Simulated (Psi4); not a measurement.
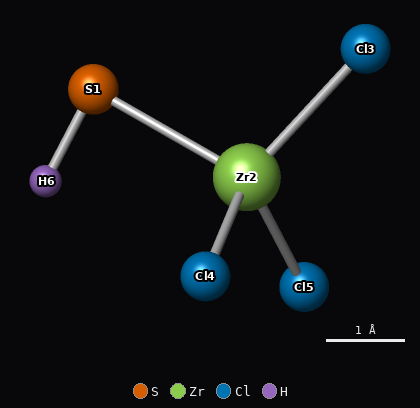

Fig. 1: The input geometry (ball-and-stick view, seen at a tilt; atoms are numbered from 1 in the order of the input). Sticks mark near contacts. Bond lengths as drawn: Cl–Zr 2.32 Å, H–S 1.35 Å and S–Zr 2.41 Å.

## Single-point calculation of ZrHSCl3

System: ZrHSCl3.
Method: wB97X-D/def2-SVPD, RKS, core potentials def2 (Psi4 1.11).

The geometry comes from this level: PBE0-D4/def2-TZVP.

Input file (cl3hszr.in)
```
memory 1.6 GB

molecule molecule1 {
  0 1
  S     -1.764400     0.868400    -0.029200
  Zr     0.503300     0.052400     0.049100
  Cl     1.829800     1.899000     0.490400
  Cl     0.662300    -1.565900     1.709100
  Cl     1.018400    -0.934900    -1.990300
  H     -2.207300    -0.382900    -0.275200
  units angstrom
  symmetry c1
}

set globals {
  basis     def2-SVPD
  reference rks
  scf_type  df
  soscf     true
}

energy("wb97x-d")
print_variables()
```

Launched with:
```bash
psi4 cl3hszr.in cl3hszr.out -n 1
```

Log
```
Psi4 1.11 release

   => Loading Basis Set <=

    Name: DEF2-SVPD
    Role: ORBITAL
    Keyword: BASIS

    !!!  WARNING: ECP capability is in beta. Please check occupations closely.  !!!

   => WB97X-D: Empirical Dispersion <=

    Chai and Head-Gordon Dispersion Correction

        s6 =       1.000000

         ---------------------------------------------------------
                                   SCF
                              RKS Reference
                        1 Threads,   1525 MiB Core
         ---------------------------------------------------------

  ==> Geometry <==

    Molecular point group: c1
    Full point group: C1

    Geometry (in Angstrom), charge = 0, multiplicity = 1:

       Center              X                  Y                   Z               Mass
    ------------   -----------------  -----------------  -----------------  -----------------
         S           -2.244537600523     0.819910842613    -0.075377679075    31.972071174400
         ZR           0.023162399477     0.003910842613     0.002922320925    89.904697700000
         CL           1.349662399477     1.850510842613     0.444222320925    34.968852682000
         CL           0.182162399477    -1.614389157387     1.662922320925    34.968852682000
         CL           0.538262399477    -0.983389157387    -2.036477679075    34.968852682000
         H           -2.687437600523    -0.431389157387    -0.321377679075     1.007825032230

  Running in c1 symmetry.

  Rotational constants: A =      0.03428  B =      0.03304  C =      0.03271 [cm^-1]
  Rotational constants: A =   1027.70575  B =    990.51320  C =    980.56003 [MHz]
  Nuclear repulsion =  429.823415635808374

  Charge       = 0
  Multiplicity = 1
  Electrons    = 80
  Nalpha       = 40
  Nbeta        = 40

  ==> Algorithm <==

  SCF Algorithm Type is DF.
  DIIS enabled.
  MOM disabled.
  Fractional occupation disabled.
  Guess Type is SAD.
  Energy threshold   = 1.00e-06
  Density threshold  = 1.00e-06
  Integral threshold = 1.00e-12

  ==> Primary Basis <==

  Basis Set: DEF2-SVPD
    Blend: DEF2-SVPD
    Number of shells: 60
    Number of basis functions: 150
    Number of Cartesian functions: 163
    Spherical Harmonics?: true
    Max angular momentum: 3

  Core potential: DEF2-SVPD
    Number of shells: 4
    Number of ECP primitives: 14
    Number of ECP core electrons: 28
    Max angular momentum: 3

  ==> DFT Potential <==

   => LibXC <=

    Version 7.1.2

   => Composite Functional: WB97X-D <=

    wB97X-D Hyb-GGA Exchange-Correlation Functional

    Deriv               =              1
    GGA                 =           TRUE
    Meta                =          FALSE

    Exchange Hybrid     =           TRUE
    MP2 Hybrid          =          FALSE

   => Exchange-Correlation Functionals <=

    1.0000   wB97X-D range-separated functional

   => Exact (HF) Exchange <=

    0.7780            HF,LR [omega = 0.2000]
    0.2220               HF

   => LibXC Density Thresholds  <==

    XC_HYB_GGA_XC_WB97X_D:  1.00E-14

   => Molecular Quadrature <=

    Radial Scheme          =       TREUTLER
    Pruning Scheme         =           NONE
    Nuclear Scheme         =       TREUTLER

    Blocking Scheme        =         OCTREE
    BS radius alpha        =              1
    Pruning alpha          =              1
    Radial Points          =             75
    Spherical Points       =            302
    Total Points           =         130409
    Total Blocks           =           1109
    Max Points             =            256
    Max Functions          =            138
    Weights Tolerance      =       1.00E-15

   => Loading Basis Set <=

    Name: (DEF2-SVPD AUX)
    Role: JKFIT
    Keyword: DF_BASIS_SCF

  ==> Integral Setup <==

  DFHelper Memory: AOs need 0.393 GiB; user supplied 0.692 GiB.
  SCF_SUBTYPE=INCORE selected. In-core MEM_DF algorithm will be used.
  Using in-core AOs.

  ==> MemDFJK: Density-Fitted J/K Matrices <==

    J tasked:                   Yes
    K tasked:                   Yes
    wK tasked:                  Yes
    Omega:                2.000E-01
    Memory [MiB]:               708
    Algorithm:                 Core
    Schwarz Cutoff:           1E-12
    Mask sparsity (%):       3.2978
    Fitting Condition:        1E-10

   => Auxiliary Basis Set <=

  Basis Set: (DEF2-SVPD AUX)
    Blend: DEF2-UNIVERSAL-JKFIT
    Number of shells: 207
    Number of basis functions: 785
    Number of Cartesian functions: 1024
    Spherical Harmonics?: true
    Max angular momentum: 6

  Cached 100.0% of DFT collocation blocks in 0.425 [GiB].

  Minimum eigenvalue in the overlap matrix is 1.4833453762E-03.
  Reciprocal condition number of the overlap matrix is 2.0792423627E-04.
    Using symmetric orthogonalization.

  ==> Pre-Iterations <==

  SCF Guess: Superposition of Atomic Densities via on-the-fly atomic UHF (no occupation information).

   -------------------------
    Irrep   Nso     Nmo
   -------------------------
     A        150     150
   -------------------------
    Total     150     150
   -------------------------

  ==> Iterations <==

                           Total Energy        Delta E     RMS |[F,P]|

   @DF-RKS iter SAD: -1825.47068517713956   -1.82547e+03   0.00000e+00
   @DF-RKS iter   1: -1825.99229349369421   -5.21608e-01   3.80774e-03 DIIS/ADIIS
   @DF-RKS iter   2: -1825.93143695189860    6.08565e-02   4.77860e-03 DIIS/ADIIS
   @DF-RKS iter   3: -1826.18476620748834   -2.53329e-01   8.97768e-04 SOKS, nmicro=5
   @DF-RKS iter   4: -1826.19815153907848   -1.33853e-02   5.75155e-05 SOKS, nmicro=5
   @DF-RKS iter   5: -1826.19825307761539   -1.01539e-04   2.78883e-06 SOKS, nmicro=5
   @DF-RKS iter   6: -1826.19825323672558   -1.59110e-07   1.26887e-07 SOKS, nmicro=conv
  Energy and wave function converged.

  ==> Post-Iterations <==

   Electrons on quadrature grid:
      Ntotal   =   80.0000231160 ; deviation = 2.312e-05

    Orbital Energies [Eh]
    ---------------------

    Doubly Occupied:

       1A   -101.707281     2A   -101.701850     3A   -101.701766
       4A    -89.037110     5A     -9.612250     6A     -9.606768
       7A     -9.606690     8A     -8.086180     9A     -7.361366
      10A     -7.359164    11A     -7.358886    12A     -7.355958
      13A     -7.355893    14A     -7.353585    15A     -7.353500
      16A     -7.353468    17A     -7.353380    18A     -6.039816
      19A     -6.035585    20A     -6.033483    21A     -2.317761
      22A     -1.445920    23A     -1.442781    24A     -1.439605
      25A     -0.930536    26A     -0.921149    27A     -0.919050
      28A     -0.835585    29A     -0.519606    30A     -0.490517
      31A     -0.482198    32A     -0.480681    33A     -0.461311
      34A     -0.460247    35A     -0.452033    36A     -0.439171
      37A     -0.436520    38A     -0.425170    39A     -0.415223
      40A     -0.374233

    Virtual:

      41A     -0.042944    42A     -0.033567    43A     -0.011485
      44A     -0.007161    45A     -0.003250    46A      0.027176
      47A      0.062129    48A      0.069301    49A      0.072314
      50A      0.097364    51A      0.116185    52A      0.121500
      53A      0.127970    54A      0.129713    55A      0.133065
      56A      0.140482    57A      0.165932    58A      0.170857
      59A      0.172313    60A      0.174456    61A      0.183532
      62A      0.193686    63A      0.201222    64A      0.215859
      65A      0.216569    66A      0.221496    67A      0.228415
      68A      0.228590    69A      0.239655    70A      0.263870
      71A      0.272530    72A      0.274109    73A      0.283632
      74A      0.284290    75A      0.290303    76A      0.291375
      77A      0.297516    78A      0.328831    79A      0.342364
      80A      0.353655    81A      0.360402    82A      0.376374
      83A      0.379661    84A      0.392430    85A      0.395858
      86A      0.399186    87A      0.399742    88A      0.411606
      89A      0.421742    90A      0.436411    91A      0.442322
      92A      0.445690    93A      0.461547    94A      0.464439
      95A      0.479393    96A      0.539585    97A      0.541420
      98A      0.560119    99A      0.632505   100A      0.654388
     101A      0.678180   102A      0.743975   103A      0.810760
     104A      0.847771   105A      0.851140   106A      0.876622
     107A      0.883871   108A      0.919040   109A      0.921026
     110A      0.935199   111A      0.939334   112A      0.952328
     113A      0.961454   114A      0.978701   115A      0.986792
     116A      1.004733   117A      1.034785   118A      1.036230
     119A      1.046260   120A      1.050150   121A      1.052604
     122A      1.053949   123A      1.074652   124A      1.080076
     125A      1.090242   126A      1.090958   127A      1.094966
     128A      1.120806   129A      1.165486   130A      1.181705
     131A      1.196567   132A      1.217853   133A      1.227159
     134A      1.240534   135A      1.268658   136A      1.282274
     137A      1.309502   138A      1.328227   139A      1.354703
     140A      1.380179   141A      1.400424   142A      1.421546
     143A      1.504781   144A      1.541727   145A      1.581554
     146A      1.691690   147A      1.763365   148A      1.843973
     149A      2.309716   150A     33.593773

    Final Occupation by Irrep:
              A
    DOCC [    40 ]
    NA   [    40 ]
    NB   [    40 ]

  @DF-RKS Final Energy: -1826.19825323672558

   => Energetics <=

    Nuclear Repulsion Energy =            429.8234156358083737
    One-Electron Energy =               -3391.7690030926978579
    Two-Electron Energy =                1220.5064691030249833
    DFT Exchange-Correlation Energy =     -84.7562012268505072
    Empirical Dispersion Energy =          -0.0029336560107951
    VV10 Nonlocal Energy =                  0.0000000000000000
    Total Energy =                      -1826.1982532367255772

Computation Completed

Properties will be evaluated at   0.000000,   0.000000,   0.000000 [a0]

Properties computed using the SCF density matrix

 Multipole Moments:

 ------------------------------------------------------------------------------------
     Multipole            Electronic (a.u.)      Nuclear  (a.u.)        Total (a.u.)
 ------------------------------------------------------------------------------------

 L = 1.  Multiply by 2.5417464519 to convert [e a0] to [Debye]
 Dipole X            :          5.6930790           -5.9159918           -0.2229128
 Dipole Y            :         -0.1923801            0.0577640           -0.1346161
 Dipole Z            :          0.5082567           -0.5499374           -0.0416807
 Magnitude           :                                                    0.2637212

 ------------------------------------------------------------------------------------

	total time  =         28 seconds =       0.47 minutes

  Variable Map:
  ----------------------------------------------------------------------------
  "CURRENT ENERGY"                       =>   -1826.198253236726
  "CURRENT REFERENCE ENERGY"             =>   -1826.198253236726
  "DD SOLVATION ENERGY"                  =>       0.000000000000
  "DFT FUNCTIONAL TOTAL ENERGY"          =>   -1826.195319580715
  "DFT TOTAL ENERGY"                     =>   -1826.198253236726
  "DFT VV10 ENERGY"                      =>       0.000000000000
  "DFT XC ENERGY"                        =>     -84.756201226851
  "DISPERSION CORRECTION ENERGY"         =>      -0.002933656011
  "GRID ELECTRONS ALPHA"                 =>      40.000011557986
  "GRID ELECTRONS BETA"                  =>      40.000011557986
  "GRID ELECTRONS TOTAL"                 =>      80.000023115973
  "NUCLEAR REPULSION ENERGY"             =>     429.823415635808
  "ONE-ELECTRON ENERGY"                  =>   -3391.769003092698
  "PCM POLARIZATION ENERGY"              =>       0.000000000000
  "PE ENERGY"                            =>       0.000000000000
  "SCF ITERATION ENERGY"                 =>   -1826.198253236726
  "SCF ITERATIONS"                       =>       6.000000000000
  "SCF TOTAL ENERGY"                     =>   -1826.198253236726
  "TWO-ELECTRON ENERGY"                  =>    1220.506469103025
  "WB97X-D DISPERSION CORRECTION ENERGY" =>      -0.002933656011
  "XC GRID RADIAL POINTS"                =>      75.000000000000
  "XC GRID SPHERICAL POINTS"             =>     302.000000000000
  "XC GRID TOTAL POINTS"                 =>  130409.000000000000

  Array Variable Map:
  ----------------------------------------------------------------------------
  "CURRENT DIPOLE"                       =>      -0.222912825970 ... -0.041680670501 1 by 3
  "SCF DIPOLE"                           =>      -0.222912825970 ... -0.041680670501 1 by 3
  "SCF TOTAL ENERGIES"                   =>   -1825.470685177140 ... -1826.198253236726 1 by 7

    Psi4 run time: 0:00:28.80
```

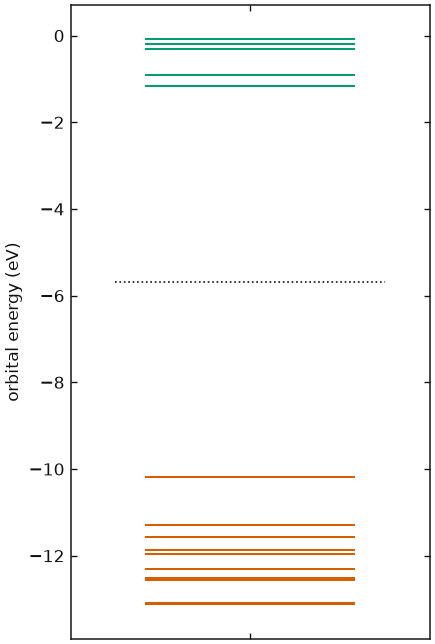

Fig. 2: Orbital energies near the frontier; the dotted line parts filled from empty levels, and levels within 0.02 eV of each other stand side by side. Highest filled −10.18 eV, lowest empty −1.17 eV, 9.01 eV apart.

Summary

| quantity | value |
| --- | --- |
| outcome | converged |
| total energy | −1826.198253 hartree |
| dispersion energy | −0.002934 hartree |
| basis functions | 150 |
| HOMO | −10.18 eV |
| LUMO | −1.17 eV |
| dipole moment | 0.67 D |
| hardware | 1 thread of Intel Xeon @ 2.90GHz (Ice Lake), 16 GiB of memory available, shared host |
| wall time | 30 s |
| peak memory | 1.1 GiB |
